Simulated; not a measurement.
CH5GeInO

```yaml
atoms:
  - { symbol: C, position_ang: [-1.1403, 0.3268, -0.3717] }
  - { symbol: Ge, position_ang: [-0.0438, -1.2744, -0.0672] }
  - { symbol: In, position_ang: [3.1898, -0.2695, 1.6539] }
  - { symbol: O, position_ang: [1.4605, -0.8134, 0.7334] }
  - { symbol: H, position_ang: [-2.0840, 0.0609, -0.8735] }
  - { symbol: H, position_ang: [0.2852, -1.9556, -1.4231] }
  - { symbol: H, position_ang: [-0.8146, -2.2800, 0.8301] }
  - { symbol: H, position_ang: [-0.5946, 1.0436, -1.0038] }
  - { symbol: H, position_ang: [-1.3754, 0.8120, 0.5877] }
```

Geometry: B3LYP-D3(BJ)/def2-SVP; core potentials replace the inner electrons of In.

All numbers below come from isolated molecule in a Gaussian basis; Kohn-Sham density functional theory, functional PBE0.

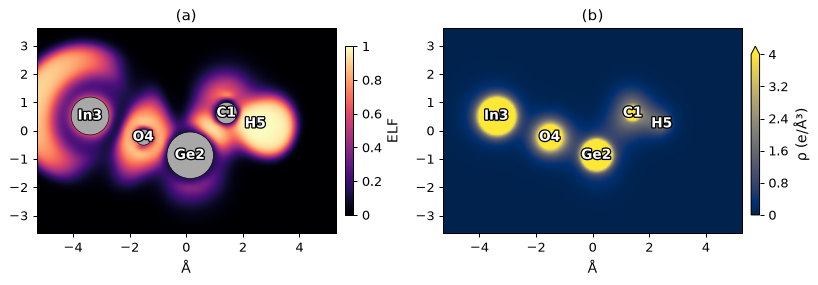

Figure 1. (a) ELF; (b) electron density on the plane of atoms Ge2, C1 and H5. Grey discs cover the atomic cores in the ELF map.

Interpret the plot.

Answer.
- Atoms in the plane: C, Ge, In, O and H.
- Ge–O (1.77 Å): the density is about 0.99 e/Å³ at the midpoint; the ELF peaks at about 0.80 in the valence shell of O, 0.6 Å from its nucleus, and is about 0.30 at the midpoint.
- C–Ge (1.96 Å): ρ is about 0.86 e/Å³ halfway; the ELF peaks at about 0.90 in the valence shell of C, 0.7 Å from its nucleus, and is about 0.70 at the midpoint.
- In–O (2.03 Å): the density is about 0.66 e/Å³ at the midpoint; the ELF peaks at about 0.80 in the valence shell of O, 0.6 Å from its nucleus, and drops to about 0.10 between the two atoms.
- C–H (1.10 Å): the density is about 1.9 e/Å³ at the midpoint; the ELF climbs to about 1 towards the hydrogen, as it does in any bond to H (an ordinary covalent bond to hydrogen).
- The ELF also peaks beside O4, away from the bonds: lone-pair regions.

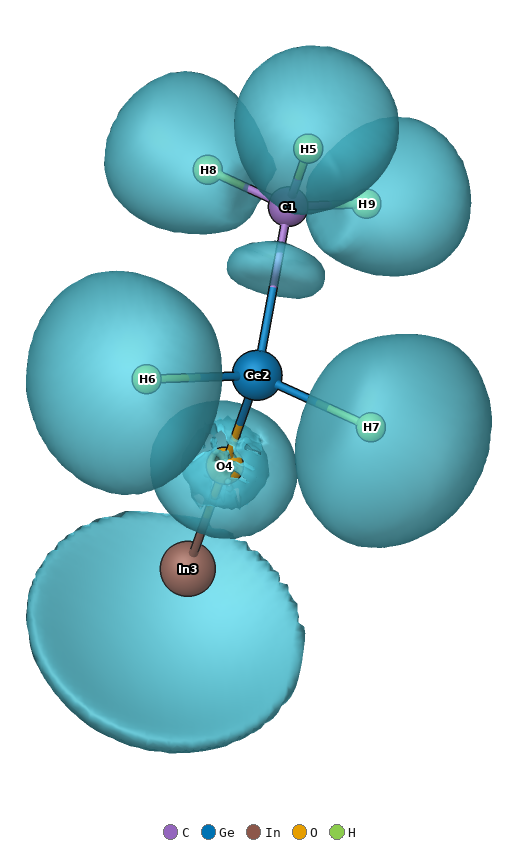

Figure 2. Isosurface of the ELF at 0.8 (cyan), seen at an oblique angle. Core shells and regions of very low density are left out.

Identify the bonds, lone pairs and shells in this picture.

Answer. The surface consists of five regions around hydrogen nuclei, one lobe of the valence shell of C pointing towards Ge (polar bonds), one lobe on In, pointing away from the bonds (lone pairs) and one region wrapped around O (its valence shell).

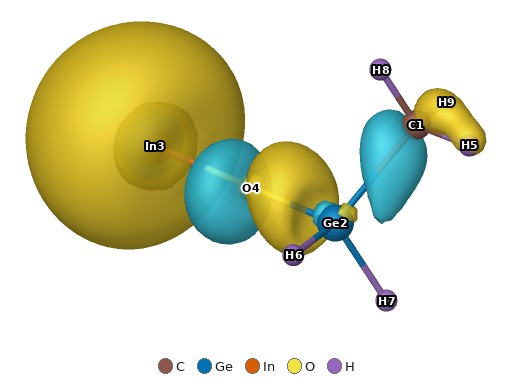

Figure 3. The HOMO at ±0.1 Å⁻³ᐟ² (yellow and cyan are the two phases), seen at a tilt.

Describe this orbital and give its energy.

Answer. Its weight (Hirshfeld) is mainly on In3 (about 70 %) and O4 (about 20 %). Its energy is −7.26 eV.

Timing: the run behind this (9 atoms in its input) took 11 s (wall time) on 2 threads of Intel Xeon at 2.7 GHz. Command: `dft run input.yaml --threads 2 --pin off --max-ram 4350MiB --events-out events.jsonl --progress --plain --runs-dir runs`. The host was shared, so the time is rough. The program was a development build.
